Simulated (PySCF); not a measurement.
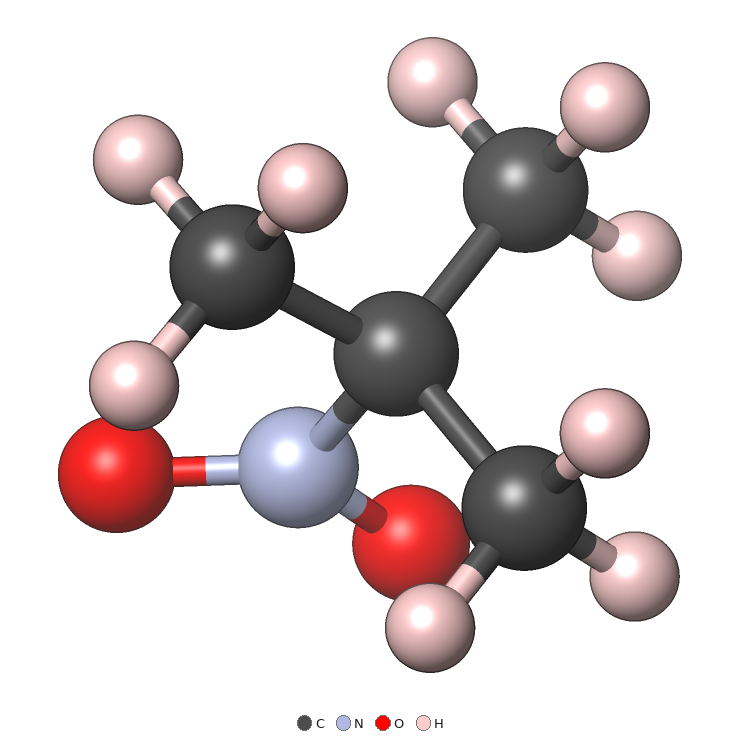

The geometry was computed by an optimisation with PBE0-D3(BJ)/def2-SVP. No frequency run is at hand to confirm it as a minimum. Method: PBE0/STO-3G, gas phase (PySCF 2.14.0).

Question: Give the dipole moment at this level.

Answer: 2.73 D.

Question: Give the LUMO energy (Kohn–Sham orbital) at this level.

Answer: 2.26 eV.

Question: What is the HOMO energy (Kohn–Sham orbital)?

Answer: −4.32 eV.

The PBE0/STO-3G NMR shielding run behind this (16 atoms in its input) needed 3 s (wall time) on one thread of Intel Xeon 6975P-C, with a peak memory of 0.45 GiB. The host was shared with other jobs.
